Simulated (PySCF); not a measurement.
**AsB2H5 (SMILES BB[AsH2]): density, localisation and related maps**

Input

```
{"job": {"kind": "uv", "xc": "CAM-B3LYP", "basis": "def2-SVPD", "nstates": 8, "ntriplets": 3}, "charge": 0, "multiplicity": 1}
B     -1.225531     0.346318    -0.475952
B     -0.254560    -0.769330     0.116701
As     1.708581    -0.264006     0.091944
H     -1.384855     0.496228    -1.632748
H     -1.726616     1.177392     0.189486
H     -0.456468    -1.849416     0.532545
H      1.524709     1.228332     0.192330
H      1.823797    -0.356106     1.591909
```

Run with:

```sh
OMP_NUM_THREADS=1 python probes_run.py task.json out
```

Geometry: GFN2-xTB.

Computed with CAM-B3LYP/def2-SVPD, SCF density, gas phase (PySCF 2.14.0).

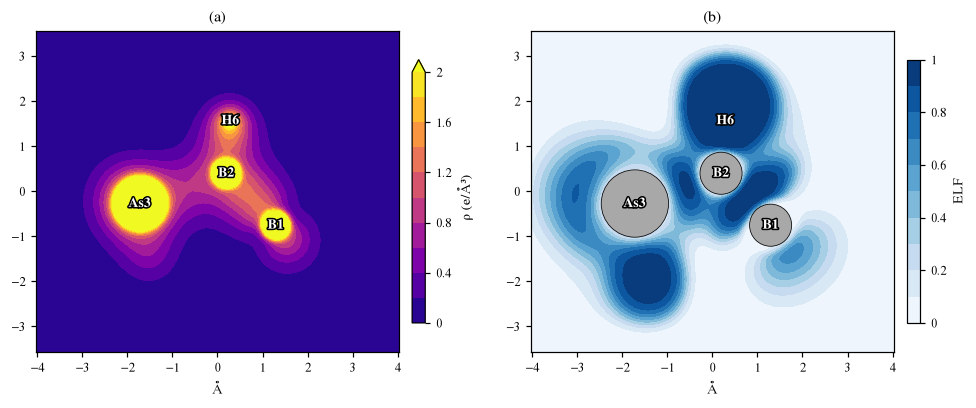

Figure 1. (a) total electron density; (b) ELF on the plane of atoms B1, B2 and H6. Grey discs cover the atomic cores in the ELF map.

Read the bonding off the picture.

Answer. The section cuts through B, As and H sites. B–B (1.59 Å): the density is about 1.3 e/Å³ at the midpoint; the ELF peaks at about 1 between the atoms: localised, covalent bonding. B–As (2.03 Å): the density is about 0.84 e/Å³ at the midpoint; the ELF peaks at about 0.95 between the atoms: a shared electron pair. B–H (1.17 Å): ρ is about 1.3 e/Å³ halfway; the ELF climbs to about 1 towards the hydrogen, as it does in any bond to H (a covalent bond by its length).

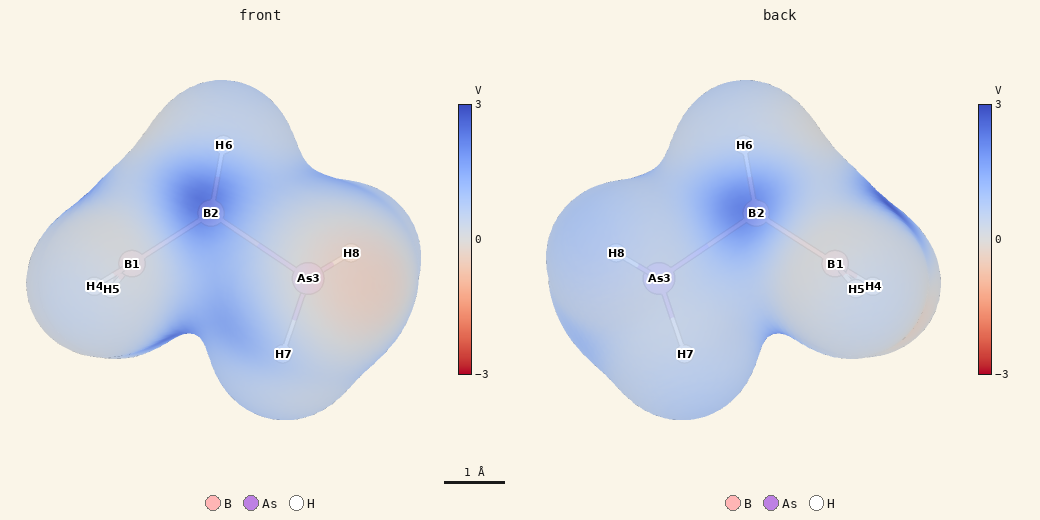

Figure 2. The electrostatic potential painted on the density surface at 0.004 e/bohr³, seen from the front and from behind; red is negative and blue positive.

Where is the surface potential most negative and most positive?

Answer. The most negative region (about −0.4 V) lies over As3, the most positive (about +2.5 V) over B1 and B2.

The TDDFT CAM-B3LYP/def2-SVPD run behind this (8 atoms in its input) took 26 s of wall time on one thread of Intel Xeon at 2.5 GHz, with a peak memory of 0.5 GiB. The host was shared, so the time is rough.
